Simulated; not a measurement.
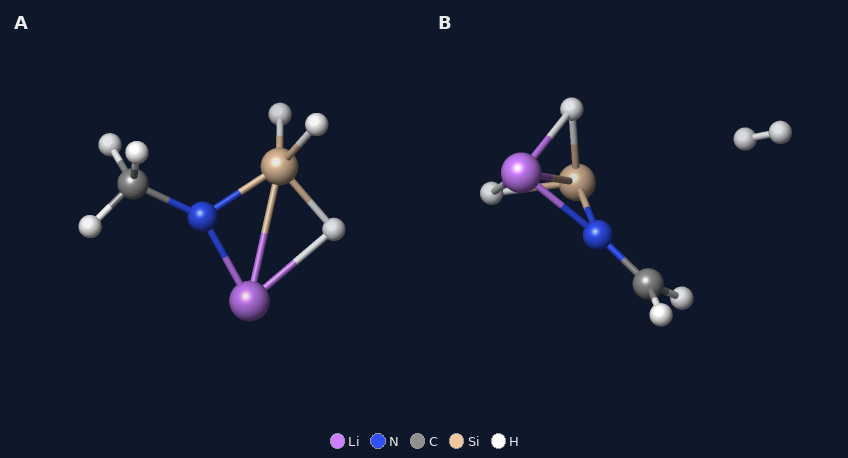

2 stationary structures of one formula. Geometries: PBE0-D4/def2-TZVP. Electronic energies: PBE-D4/def2-TZVPP, without zero-point energy. No frequency run is at hand to confirm each as a minimum. Each is one conformer, not always the lowest.

> Which structure is the most stable?

A is lowest; B lies 34.4 kcal/mol above it.

Give E(B) − E(A) in kcal/mol at these levels too: RHF-CCSD(T) (frozen core)/def2-TZVPP; r2SCAN-D4/def2-TZVPP; ωB97M-V/def2-TZVPP; PBE0-D4/def2-TZVPP; PBE0-D4/def2-TZVP; B3LYP-D4/def2-TZVPP; PBE-D4/def2-TZVPP.

| level | E(B) − E(A) (kcal/mol) |
| --- | --- |
| RHF-CCSD(T) (frozen core)/def2-TZVPP | +36.2 |
| r2SCAN-D4/def2-TZVPP | +38.7 |
| ωB97M-V/def2-TZVPP | +36.4 |
| PBE0-D4/def2-TZVPP | +39.1 |
| PBE0-D4/def2-TZVP | +39.1 |
| B3LYP-D4/def2-TZVPP | +35.8 |
| PBE-D4/def2-TZVPP | +34.4 |

Run times: 14 timed runs behind this (inputs of 10 atoms) took 2.4 to 85 s of wall time each (median 4.7 s), on 2 threads of Arm Neoverse V2. The hosts were shared with other jobs. The program was a development build.
